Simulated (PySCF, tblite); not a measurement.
# C3H11AsSSi2: geometry, infrared bands and NMR shifts

Aim: predict the infrared bands and NMR shifts of C3H11AsSSi2 (`C=C[Si@@]([SiH3])([AsH2])SC`).

Computed with tblite 0.8.0 and PySCF 2.14.0, with density-fitted response routines of our own, on a single molecule in the gas phase. Atoms are numbered from 0 throughout.

## 1. The molecule as given

18 atoms, charge 0, multiplicity 1; geometry from: force field or distance geometry start.

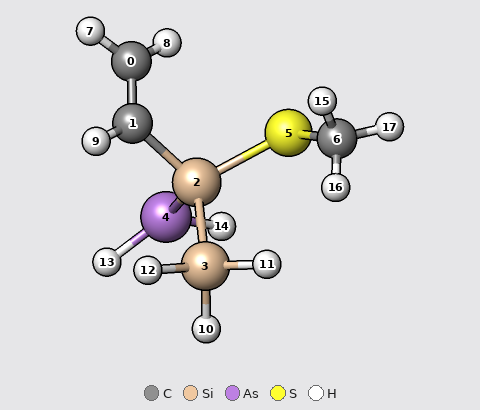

As it starts; carbon grey, silicon light orange, arsenic purple, sulfur yellow, hydrogen white, atoms numbered.

## 2. Geometry optimisation with GFN2-xTB

The job: settings as JSON, then the geometry in Å.

```
{"job": {"kind": "relax", "xc": "GFN2-xTB", "basis": "xTB"}, "charge": 0, "multiplicity": 1}
C      0.505500     2.472700     1.239000
C     -0.139300     1.305400     1.371500
Si    -0.493800     0.207200    -0.068900
Si    -0.917200    -1.873300     0.521700
As    -2.313300     1.154700    -1.096600
S      1.177000     0.226400    -1.386900
C      2.341400    -1.111600    -1.126800
H      0.660100     3.028900     2.183500
H      0.830300     2.850400     0.282000
H     -0.459300     0.937400     2.347600
H     -2.133300    -2.380100    -0.128300
H      0.161100    -2.801400     0.130900
H     -1.169300    -2.000700     2.002400
H     -3.652900     1.041100    -0.387200
H     -2.311800     1.139700    -2.626600
H      3.068000    -0.882500    -0.305300
H      1.861800    -2.077100    -0.915700
H      2.976400    -1.231000    -2.047800
```

On the command line:

```
OMP_NUM_THREADS=1 python probes_run.py task.json out
```

This one command runs all jobs of the session in turn.

The log of the run:

```text
step      E/eV     max force
  0    -571.17447    3.152
  1    -571.55916    3.102
  2    -572.15393    2.140
  3    -572.45669    1.973
  4    -572.70710    1.166
  5    -572.80812    1.024
  6    -572.88665    0.747
  7    -572.94760    0.560
  8    -572.98448    0.495
  9    -573.00777    0.364
 10    -573.02316    0.330
 11    -573.03489    0.319
 12    -573.04649    0.327
 13    -573.05762    0.325
 14    -573.06831    0.306
 15    -573.08115    0.510
 16    -573.09537    0.524
 17    -573.10675    0.336
 18    -573.11539    0.264
 19    -573.12126    0.205
 20    -573.12527    0.174
 21    -573.12925    0.165
 22    -573.13321    0.184
 23    -573.13697    0.196
 24    -573.14041    0.165
 25    -573.14329    0.103
 26    -573.14551    0.149
 27    -573.14760    0.156
 28    -573.15009    0.147
 29    -573.15308    0.150
 30    -573.15593    0.115
 31    -573.15816    0.110
 32    -573.16027    0.113
 33    -573.16273    0.147
 34    -573.16541    0.129
 35    -573.16785    0.122
 36    -573.16975    0.118
 37    -573.17141    0.118
 38    -573.17337    0.125
 39    -573.17570    0.139
 40    -573.17812    0.152
 41    -573.18055    0.151
 42    -573.18305    0.144
 43    -573.18560    0.148
 44    -573.18822    0.148
 45    -573.19053    0.126
 46    -573.19216    0.106
 47    -573.19331    0.103
 48    -573.19422    0.114
 49    -573.19506    0.117
 50    -573.19598    0.096
 51    -573.19694    0.076
 52    -573.19773    0.083
 53    -573.19869    0.101
 54    -573.19993    0.122
 55    -573.20136    0.135
 56    -573.20269    0.124
 57    -573.20378    0.085
 58    -573.20485    0.079
 59    -573.20607    0.086
 60    -573.20746    0.095
 61    -573.20877    0.092
 62    -573.21001    0.073
 63    -573.21135    0.100
 64    -573.21314    0.113
 65    -573.21523    0.133
 66    -573.21773    0.124
 67    -573.22029    0.161
 68    -573.22315    0.167
 69    -573.22563    0.137
 70    -573.22826    0.135
 71    -573.23093    0.143
 72    -573.23502    0.175
 73    -573.23877    0.140
 74    -573.24108    0.095
 75    -573.24190    0.081
 76    -573.24249    0.049
 77    -573.24287    0.044
 78    -573.24344    0.042
 79    -573.24383    0.050
 80    -573.24421    0.050
 81    -573.24456    0.047
 82    -573.24504    0.042
 83    -573.24547    0.038
 84    -573.24579    0.042
 85    -573.24606    0.045
 86    -573.24635    0.040
 87    -573.24667    0.044
 88    -573.24700    0.047
 89    -573.24732    0.058
 90    -573.24766    0.058
 91    -573.24807    0.048
 92    -573.24853    0.051
 93    -573.24895    0.055
 94    -573.24930    0.046
 95    -573.24963    0.041
 96    -573.24998    0.044
 97    -573.25030    0.037
 98    -573.25052    0.027
 99    -573.25069    0.029
100    -573.25088    0.029
101    -573.25111    0.037
102    -573.25134    0.026
103    -573.25146    0.018
104    -573.25153    0.016
105    -573.25160    0.020
106    -573.25169    0.023
107    -573.25183    0.029
108    -573.25197    0.027
109    -573.25207    0.026
110    -573.25215    0.023
111    -573.25223    0.025
112    -573.25234    0.023
113    -573.25247    0.022
114    -573.25259    0.029
115    -573.25271    0.030
116    -573.25287    0.031
117    -573.25312    0.040
118    -573.25347    0.051
119    -573.25387    0.047
120    -573.25425    0.053
121    -573.25459    0.039
122    -573.25491    0.053
123    -573.25534    0.042
124    -573.25583    0.043
125    -573.25620    0.034
126    -573.25638    0.035
127    -573.25655    0.025
128    -573.25659    0.033
129    -573.25668    0.020
130    -573.25672    0.013
131    -573.25680    0.013
132    -573.25683    0.015
133    -573.25689    0.015
134    -573.25694    0.012
135    -573.25701    0.013
136    -573.25707    0.014
137    -573.25712    0.013
138    -573.25716    0.015
139    -573.25720    0.016
140    -573.25724    0.020
141    -573.25731    0.028
142    -573.25740    0.032
143    -573.25753    0.033
144    -573.25769    0.042
145    -573.25790    0.044
146    -573.25813    0.037
147    -573.25835    0.039
148    -573.25853    0.035
149    -573.25866    0.025
150    -573.25876    0.035
151    -573.25890    0.037
152    -573.25910    0.040
153    -573.25939    0.034
154    -573.25958    0.040
155    -573.25979    0.039
156    -573.26007    0.044
157    -573.26058    0.041
158    -573.26132    0.051
159    -573.26138    0.157
160    -573.26256    0.118
161    -573.26336    0.058
162    -573.26423    0.090
163    -573.26509    0.085
164    -573.26640    0.070
165    -573.26720    0.140
166    -573.26784    0.134
167    -573.26888    0.061
168    -573.26966    0.065
169    -573.27019    0.068
170    -573.27049    0.081
171    -573.27086    0.044
172    -573.27133    0.052
173    -573.27165    0.048
174    -573.27185    0.095
175    -573.27218    0.059
176    -573.27259    0.035
177    -573.27312    0.049
178    -573.27369    0.091
179    -573.27417    0.073
180    -573.27484    0.072
181    -573.27549    0.088
182    -573.27624    0.086
183    -573.27336    0.376
184    -573.27740    0.074
185    -573.27804    0.054
186    -573.27865    0.256
187    -573.27999    0.046
188    -573.28052    0.047
189    -573.27933    0.342
190    -573.28217    0.040
191    -573.28290    0.043
192    -573.28122    0.379
193    -573.28455    0.049
194    -573.28532    0.052
195    -573.28359    0.385
196    -573.28686    0.049
197    -573.28753    0.045
198    -573.28775    0.256
199    -573.28877    0.041
200    -573.28905    0.047
201    -573.28944    0.050
202    -573.28959    0.056
203    -573.28980    0.033
204    -573.29006    0.044
205    -573.29028    0.030
206    -573.29041    0.030
207    -573.29053    0.032
208    -573.29067    0.039
209    -573.29082    0.035
210    -573.29094    0.021
211    -573.29100    0.018
212    -573.29105    0.018
213    -573.29108    0.025
214    -573.29113    0.022
215    -573.29118    0.013
216    -573.29121    0.012
217    -573.29126    0.012
218    -573.29131    0.013
219    -573.29135    0.013
220    -573.29138    0.012
221    -573.29141    0.014
222    -573.29145    0.016
223    -573.29150    0.014
224    -573.29154    0.013
225    -573.29157    0.013
226    -573.29158    0.018
227    -573.29159    0.013
228    -573.29160    0.010
```

Along the way: (not every step is listed)

| step | energy from step 0 (eV) | largest force (eV/Å) |
| --- | --- | --- |
| 0 | 0.0000 | 3.1525 |
| 1 | -0.3847 | 3.1024 |
| 2 | -0.9795 | 2.1400 |
| 3 | -1.2822 | 1.9725 |
| 4 | -1.5326 | 1.1658 |
| 5 | -1.6336 | 1.0237 |
| 6 | -1.7122 | 0.7473 |
| 7 | -1.7731 | 0.5596 |
| 8 | -1.8100 | 0.4946 |
| 29 | -1.9786 | 0.1497 |
| 50 | -2.0215 | 0.0960 |
| 71 | -2.0565 | 0.1427 |
| 92 | -2.0741 | 0.0514 |
| 113 | -2.0780 | 0.0218 |
| 134 | -2.0825 | 0.0124 |
| 155 | -2.0853 | 0.0394 |
| 176 | -2.0981 | 0.0353 |
| 197 | -2.1131 | 0.0450 |
| 218 | -2.1168 | 0.0133 |
| 223 | -2.1170 | 0.0144 |
| 224 | -2.1171 | 0.0132 |
| 225 | -2.1171 | 0.0127 |
| 226 | -2.1171 | 0.0177 |
| 227 | -2.1171 | 0.0127 |
| 228 | -2.1171 | 0.0099 |

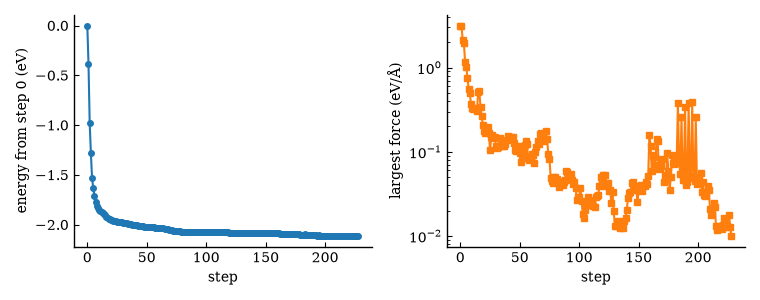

Energy and largest force along the relaxation.

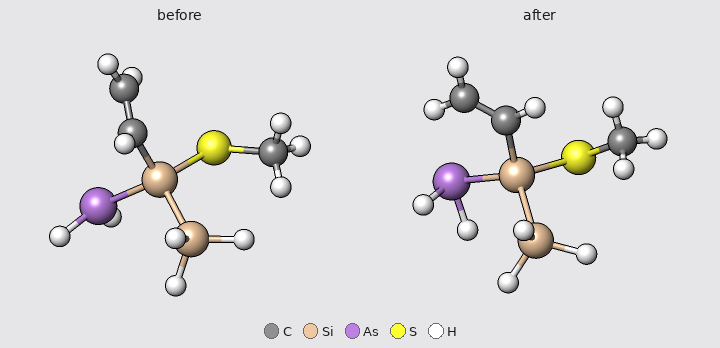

Before and after, at one scale.

Close pairs (by a distance rule), those that changed most:

| bond | before (Å) | after (Å) | change (Å) |
| --- | --- | --- | --- |
| Si2–Si3 | 2.204 | 2.356 | +0.153 |
| Si2–S5 | 2.128 | 2.189 | +0.061 |
| Si2–As4 | 2.294 | 2.353 | +0.059 |
| C1–Si2 | 1.846 | 1.902 | +0.056 |
| Si3–H12 | 1.507 | 1.467 | -0.041 |
| C6–H17 | 1.125 | 1.085 | -0.040 |
| C6–H15 | 1.120 | 1.085 | -0.035 |
| As4–H14 | 1.530 | 1.496 | -0.034 |

The end geometry stands in the next job.

## 3. Infrared spectrum with GFN2-xTB

The job: settings as JSON, then the geometry in Å.

```
{"job": {"kind": "ir", "xc": "GFN2-xTB", "basis": "xTB"}, "charge": 0, "multiplicity": 1}
C      0.018890     2.324525     1.417008
C      0.452736     1.151259     0.986697
Si    -0.389202     0.188567    -0.420905
Si    -1.175081    -1.860275     0.437988
As    -1.918948     1.645234    -1.457487
S      1.163284    -0.190466    -1.916971
C      2.415620    -1.016698    -0.898243
H      0.486472     2.867673     2.224093
H     -0.844646     2.801197     0.965548
H      1.316531     0.709362     1.470002
H     -2.552071    -2.090304    -0.010049
H     -0.382906    -3.022100     0.020113
H     -1.176761    -1.852626     1.904735
H     -2.899001     1.359127    -0.348007
H     -2.519525     0.524062    -2.244782
H      2.884982    -0.290302    -0.242278
H      1.956516    -1.813724    -0.320690
H      3.154353    -1.428193    -1.578428
```

The log of the run:

```text
mode    cm-1     km/mol
  1     -28.0      0.41
  2      39.2      0.21
  3      58.7      2.45
  4      75.9      1.08
  5      88.5      1.31
  6     106.7      4.22
  7     109.2      2.11
  8     129.7      2.24
  9     136.6      4.39
 10     151.9      7.34
 11     178.6      2.05
 12     293.2      6.40
 13     321.5      3.55
 14     412.3     34.47
 15     431.2     15.79
 16     445.2      6.91
 17     477.4     34.15
 18     512.3    115.54
 19     629.6     12.74
 20     667.7     26.37
 21     687.3     18.14
 22     730.7      3.63
 23     763.8    715.70
 24     791.9    119.29
 25     802.8    114.33
 26     911.6     10.28
 27     946.9      0.28
 28     956.1      4.49
 29     990.2     12.74
 30    1009.6      7.62
 31    1018.7    157.22
 32    1255.9      1.26
 33    1322.3      1.06
 34    1404.6      5.20
 35    1455.0      5.52
 36    1464.5      4.32
 37    1654.6      5.43
 38    1876.3    662.40
 39    1953.2    482.16
 40    2222.3    309.96
 41    2223.1    132.93
 42    2228.4    308.83
 43    3008.1     24.65
 44    3018.4     39.43
 45    3021.2     13.41
 46    3032.0     10.07
 47    3052.8      2.53
 48    3079.8     48.71
```

The strongest bands and the atoms that carry them (share of the mass-weighted mode):

| cm⁻¹ | km/mol | atoms |
| --- | --- | --- |
| 764 | 715.7 | H11 31 %, H12 31 %, H10 29 % |
| 792 | 119.3 | H12 47 %, H10 40 % |
| 1019 | 157.2 | H13 45 %, H14 42 % |
| 1876 | 662.4 | H13 99 % |
| 1953 | 482.2 | H14 99 % |
| 2222 | 310.0 | H11 84 %, H12 11 % |
| 2223 | 132.9 | H12 76 %, H11 12 %, H10 11 % |
| 2228 | 308.8 | H10 86 % |

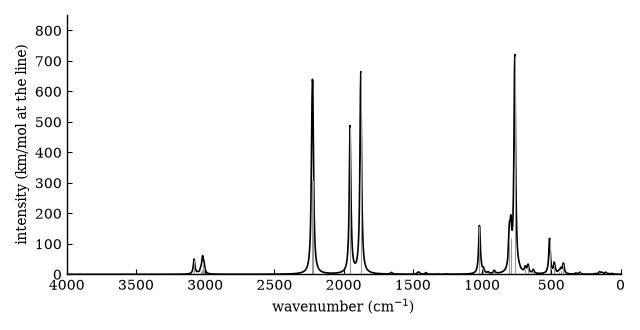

The infrared spectrum from these modes, unscaled. Lines are broadened to a width of 14 cm⁻¹ (Lorentzian).

## 4. NMR shieldings: PBE0/pcSseg-1

Same as in step 3 but for these lines:

```diff
@@ -1,2 +1,2 @@
-{"job": {"kind": "ir", "xc": "GFN2-xTB", "basis": "xTB"}, "charge": 0, "multiplicity": 1}
+{"job": {"kind": "nmr", "xc": "PBE0", "basis": "pcSseg-1"}, "charge": 0, "multiplicity": 1}
 C      0.018890     2.324525     1.417008
```

Method: GIAO PBE0/pcSseg-1 NMR shielding, non-relativistic, gas phase.

The log of the run:

```text
coarse grid: 69208 points
cycle   1  E = -3332.8502283295  dE = -4.852e-01  |g| = 7.528e-01  |ddm| = 3.955e+00
cycle   2  E = -3332.8472755390  dE =  2.953e-03  |g| = 5.941e-01  |ddm| = 9.431e-01
cycle   3  E = -3332.8986037115  dE = -5.133e-02  |g| = 1.092e-01  |ddm| = 6.623e-01
cycle   4  E = -3332.9015520136  dE = -2.948e-03  |g| = 3.090e-02  |ddm| = 1.698e-01
cycle   5  E = -3332.9017880213  dE = -2.360e-04  |g| = 7.094e-03  |ddm| = 4.396e-02
cycle   6  E = -3332.9017997301  dE = -1.171e-05  |g| = 2.235e-03  |ddm| = 8.188e-03
cycle   7  E = -3332.9018007613  dE = -1.031e-06  |g| = 9.650e-04  |ddm| = 2.681e-03
final grid: 141392 points
cycle   8  E = -3332.9018957469  dE =  4.117e-07  |g| = 1.712e-03  |ddm| = 4.763e-03
cycle   9  E = -3332.9018939501  dE =  1.797e-06  |g| = 3.088e-03  |ddm| = 4.957e-03
cycle  10  E = -3332.9018965501  dE = -2.600e-06  |g| = 1.516e-04  |ddm| = 3.068e-03
cycle  11  E = -3332.9018965554  dE = -5.378e-09  |g| = 1.445e-05  |ddm| = 1.718e-04
cycle  12  E = -3332.9018965555  dE = -3.729e-11  |g| = 5.121e-06  |ddm| = 2.829e-05
converged SCF energy = -3332.9018965555

GIAO shielding tensors (ppm)
atom      isotropic    diamagn.    paramagn.     s11        s22        s33       span
  0 C       47.876     253.917    -206.041    -69.862     50.076    163.415    233.277
  1 C       41.686     263.913    -222.227    -81.939     28.892    178.106    260.044
  2 Si     339.233     880.817    -541.583    312.798    325.663    379.239     66.441
  3 Si     453.858     880.756    -426.898    435.161    445.556    480.857     45.695
  4 As    1979.334    2879.481    -900.147   1885.476   1970.718   2081.808    196.333
  5 S      659.912    1058.945    -399.034    573.619    608.154    797.962    224.343
  6 C      171.669     252.294     -80.625    160.447    165.129    189.429     28.982
  7 H       25.411      29.107      -3.696     23.000     24.029     29.204      6.205
  8 H       25.808      32.059      -6.250     22.424     23.278     31.722      9.298
  9 H       24.797      33.682      -8.885     21.756     23.685     28.952      7.196
 10 H       28.198      29.551      -1.354     24.197     27.128     33.269      9.072
 11 H       27.888      29.375      -1.486     23.764     26.865     33.035      9.271
 12 H       28.111      29.477      -1.367     24.483     26.035     33.814      9.331
 13 H       29.832      30.527      -0.695     22.633     24.824     42.039     19.406
 14 H       29.935      30.171      -0.236     22.456     25.001     42.348     19.892
 15 H       29.292      31.399      -2.108     23.122     27.747     37.005     13.883
 16 H       29.663      32.043      -2.380     23.805     29.206     35.979     12.175
 17 H       29.477      28.992       0.485     23.440     26.224     38.767     15.327
```

Wall time 88 s (1 thread of Intel Xeon at 2.70GHz, shared host); peak memory 1.1 GiB.

The references, computed at this level on geometries of the same kind, shield at (ppm): ¹H TMS 31.72, ¹³C TMS 186.9, ²⁹Si TMS 349.2, ³³S CS2 504, ⁷⁵As AsH3 1989. Their shielding less the atom's gives the shift. The references are single molecules in the gas phase. Shifts against hydride references such as AlH4− lie on their own scale. Atoms listed in one row are averaged.

| atoms | environment | σ (ppm) | δ (ppm) |
| --- | --- | --- | --- |
| C1 | alkene CH | 41.7 | 145.2 |
| C0 | terminal =CH2 carbon | 47.9 | 139.0 |
| C6 | methyl carbon bonded to S | 171.7 | 15.3 |
| H9 | hydrogen on an alkene CH | 24.80 | 6.92 |
| H7 | hydrogen on a terminal =CH2 carbon | 25.41 | 6.31 |
| H8 | hydrogen on a terminal =CH2 carbon | 25.81 | 5.91 |
| H10, H11, H12 | hydrogen on a silicon bonded to Si | 28.07 | 3.65 |
| H15, H16, H17 | hydrogen on a methyl carbon bonded to S | 29.48 | 2.24 |
| H13, H14 | hydrogen on an arsenic bonded to Si | 29.88 | 1.83 |
| Si2 | silicon bonded to C, As, S, Si | 339.2 | 9.9 |
| Si3 | silicon bonded to Si, 3 H | 453.9 | -104.7 |
| As4 | arsenic bonded to Si, 2 H | 1979 | 9 |
| S5 | sulfur bonded to C, Si | 660 | -156 |

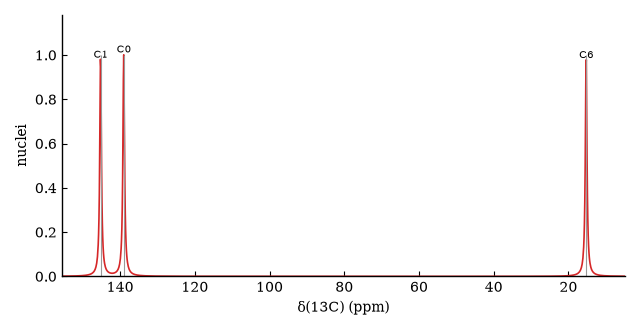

¹³C lines at the computed shifts, without couplings. Lines are broadened to a width of 0.52 ppm (Lorentzian).

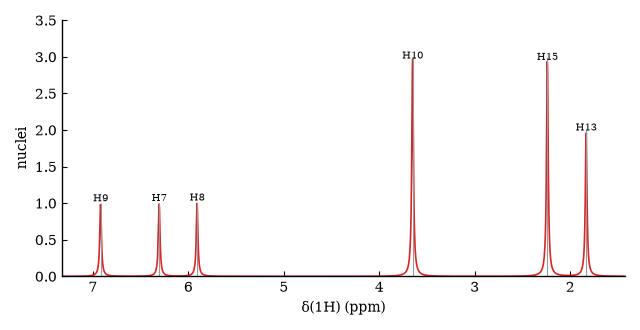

¹H lines at the computed shifts, without couplings. Lines are broadened to a width of 0.02 ppm (Lorentzian).

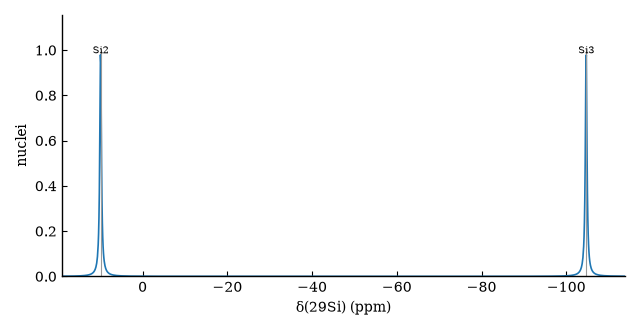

²⁹Si lines at the computed shifts, without couplings. Lines are broadened to a width of 0.46 ppm (Lorentzian).

The run also stored atomic charges by several schemes (e):

| atoms | Mulliken | IAO | Hirshfeld | ESP fit |
| --- | --- | --- | --- | --- |
| C0 | -0.16 | -0.27 | -0.09 | -0.39 |
| C1 | -0.47 | -0.41 | -0.14 | -0.19 |
| Si2 | 0.49 | 0.48 | 0.20 | 0.27 |
| Si3 | 0.28 | 0.27 | 0.20 | 0.12 |
| As4 | -0.32 | -0.01 | 0.07 | -0.15 |
| S5 | -0.28 | -0.17 | -0.12 | -0.21 |
| C6 | -0.39 | -0.50 | -0.12 | -0.53 |

ESP fit charges:

C0 -0.39; C1 -0.19; Si2 0.27; Si3 0.12; As4 -0.15; S5 -0.21; C6 -0.53; H7 0.18; H8 0.19; H9 0.16; H10 -0.06; H11 -0.04; H12 -0.05; H13 0.06; H14 0.07; H15 0.19; H16 0.16; H17 0.24

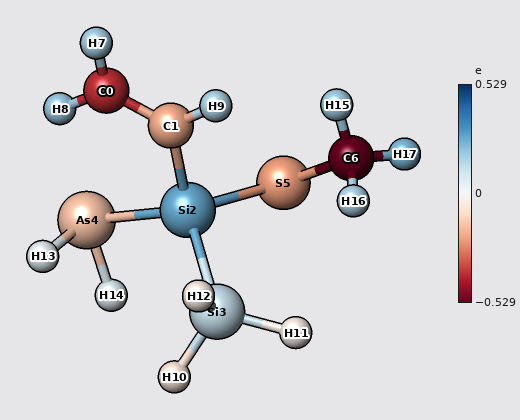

ESP fit charges, as colours on the atoms.

Mayer bond orders: C0–C1 2.00, C1–Si2 0.84, Si2–Si3 0.84, Si2–As4 0.96, Si2–S5 0.96, S5–C6 0.99.

The fields below are evaluated on a grid from the run's orbitals.

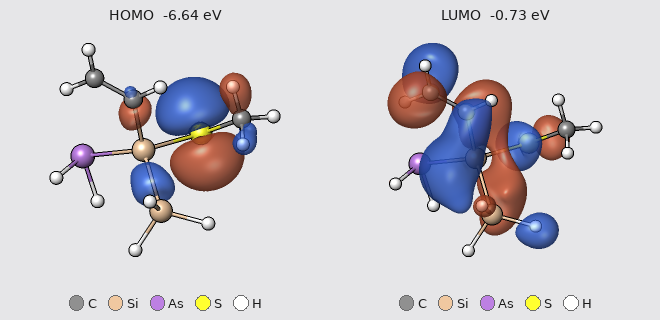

Frontier orbitals at PBE0/pcSseg-1; each surface holds 70 % of the orbital's density, blue and red mark the sign.

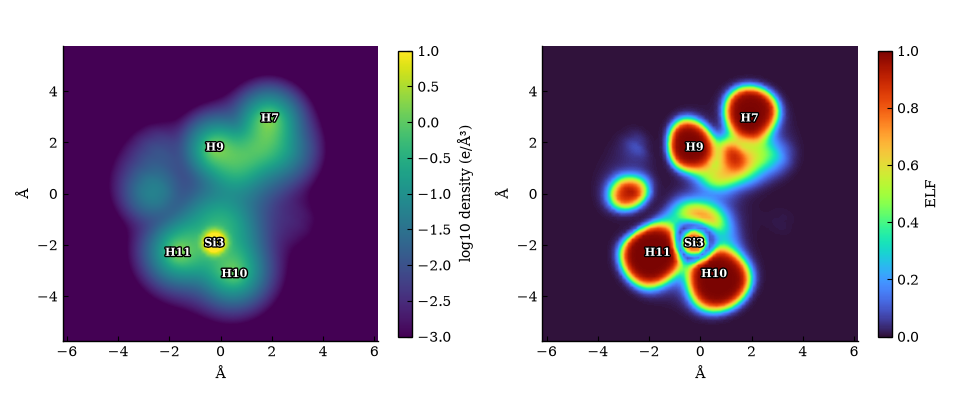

Density (left) and ELF (right) in a plane through or near 5 of the atoms.

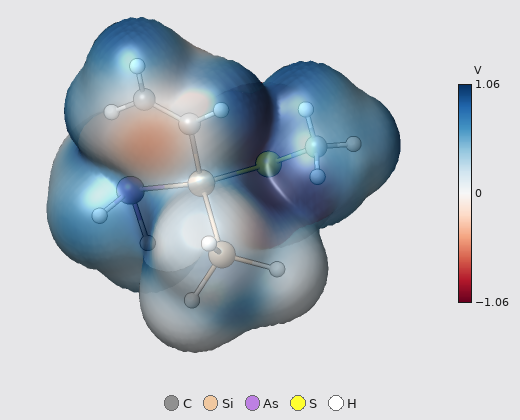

The potential that a unit positive charge feels on the 0.002 e/bohr³ surface, from -1.06 V near S5 to 1.04 V near H16.

## 5. Outcome

| quantity | value |
| --- | --- |
| strongest single infrared mode (GFN2-xTB) | 764 cm⁻¹, 716 km/mol |
| zero-point energy (GFN2-xTB) | 74.5 kcal/mol |
| ¹³C shifts against TMS (PBE0/pcSseg-1) | 145.2, 139.0, 15.3 ppm |
| ¹H shifts against TMS (PBE0/pcSseg-1, means over atoms taken as alike) | 6.92, 6.31, 5.91, 3.65, 2.24, 1.83 ppm |
| ²⁹Si shifts against TMS (PBE0/pcSseg-1) | 9.9, -104.7 ppm |
| ⁷⁵As shifts against AsH3 (PBE0/pcSseg-1) | 9 ppm |
| ³³S shifts against CS2 (PBE0/pcSseg-1) | -156 ppm |
| surface potential, least and greatest | -1.06 V and 1.04 V |

Relaxing lowered the energy by 2.117 eV in 228 steps; the close pair that moved most is Si2–Si3, from 2.204 to 2.356 Å. The lowest mode is imaginary (28i cm⁻¹), so the xTB geometry is not a minimum. The strongest single mode, at 764 cm⁻¹, has its largest shares on H11, H12 and H10 (the list is cut at 3 atoms). GFN2-xTB is a fitted tight-binding method: band positions and strengths are rough. Its intensities can rank the bands wrongly. C1 (alkene CH) lies farthest downfield among carbon, at 145.2 ppm; the olefinic region. The most deshielded hydrogen is H9 (hydrogen on an alkene CH), at 6.92 ppm: olefinic region. At PBE0/pcSseg-1: The widest tensor belongs to C1: span 260 ppm, with a paramagnetic part of -222 ppm. By nearest atom (PBE0/pcSseg-1), the HOMO sits on S5 73 % and the LUMO on C0, C1 about 19 % each; Si2 17 %. Spin-orbit coupling is left out, which matters for shieldings and couplings at and beside the heavy atoms.
